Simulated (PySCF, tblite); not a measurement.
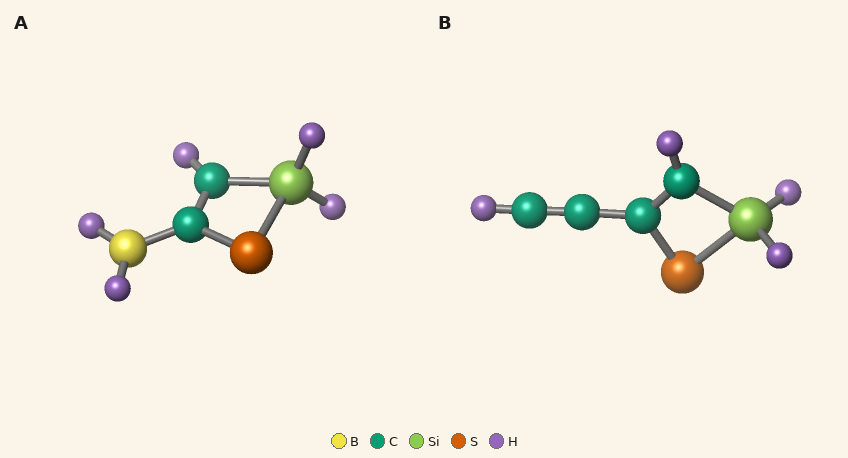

Two related species, optimised with GFN2-xTB; properties computed with PySCF 2.14.0. Both: charge 0, singlet.

**What are A and B?**

A is C2H5BSSi (BC1=C[SiH2]S1), B is C4H4SSi (C#CC1=C[SiH2]S1).

Compare them. With PBE0/pcSseg-1: dipole moment (D), HOMO–LUMO gap (eV), HOMO energy (Kohn–Sham orbital) (eV), shielding of Si (ppm), Hirshfeld charge of Si (e), IAO charge of Si (e). With GFN2-xTB: mean Si–C length (Å), mean Si–H length (Å), mean Si–S length (Å).

| quantity | A | B |
| --- | --- | --- |
| dipole moment (D) | 2.64 | 1.90 |
| HOMO–LUMO gap (eV) | 3.82 | 4.87 |
| HOMO energy (Kohn–Sham orbital) (eV) | −6.47 | −6.43 |
| shielding of Si (ppm) | 382.6 | 385.9 |
| Hirshfeld charge of Si (e) | 0.35 | 0.35 |
| IAO charge of Si (e) | 0.72 | 0.73 |
| mean Si–C length (Å) | 1.875 | 1.867 |
| mean Si–H length (Å) | 1.454 | 1.454 |
| mean Si–S length (Å) | 2.199 | 2.217 |

Each is one conformer, and GFN2-xTB frequency runs at these geometries show minima.

The geometry is semi-empirical. Around B, Si such bond lengths and angles can be off by a tenth of an ångström or more and by several degrees, and values that hang on the shape move with them.

Wall time of the runs with 10 atoms in the input: PBE0/pcSseg-1 NMR shielding in PySCF (2 runs), 21 to 33 s each. They ran on one thread of Arm Neoverse N1. Each time covers all that its run computed. The hosts were shared, so the times are rough.
